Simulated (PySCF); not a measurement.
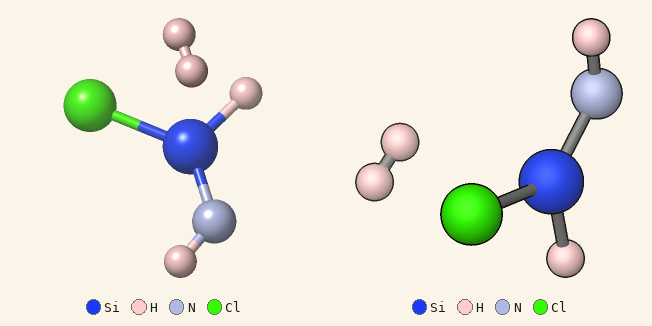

Figure made from data computed with PySCF.

Two views of one molecule.

Describe the molecule.

It has 7 atoms: 1 chlorine, 4 hydrogen, 1 nitrogen and 1 silicon (ClH₄NSi). Judged by distances it falls into 2 fragments: ClH2NSi, H2. The point group is C1. Coordination: 1 Si trigonal planar; 1 N bent.

Cost: the PBE0-D4/def2-TZVP run behind this (7 atoms in its input) took 3.3 min of wall time on 4 threads of Arm Neoverse V2. The host was shared with other jobs, which can slow a run.
